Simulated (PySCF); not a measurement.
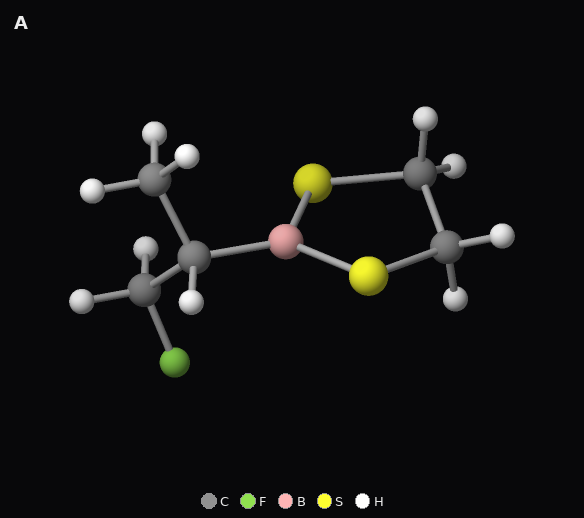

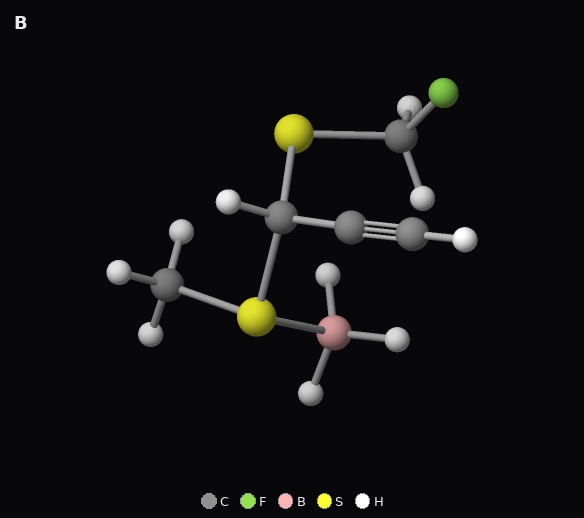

2 stationary structures of one formula. Geometries: GFN2-xTB. Electronic energies: PBE0/pcSseg-1 (PySCF 2.14.0), without zero-point energy. No frequency run is at hand to confirm each as a minimum. Each is one conformer, not always the lowest.

**Are they conformers, stereoisomers or constitutional isomers?**

They are constitutional isomers of C5H10BFS2: A `C[C@@H](CF)B1SCCS1`, B `[BH3-][S@+](C)[C@@H](C#C)SCF`.

**Rank them by energy, lowest first.**

A is lowest; B lies 120.4 kcal/mol above it.

The geometry is semi-empirical. Around B such bond lengths and angles can be off by a tenth of an ångström or more and by several degrees, and values that hang on the shape move with them.

Run times: of two timed runs behind this (PBE0/pcSseg-1 NMR shielding; inputs of 19 atoms), the shorter took 42 s of wall time and the longer 45 s, on one thread of Arm Neoverse V2. The hosts were shared with other jobs.
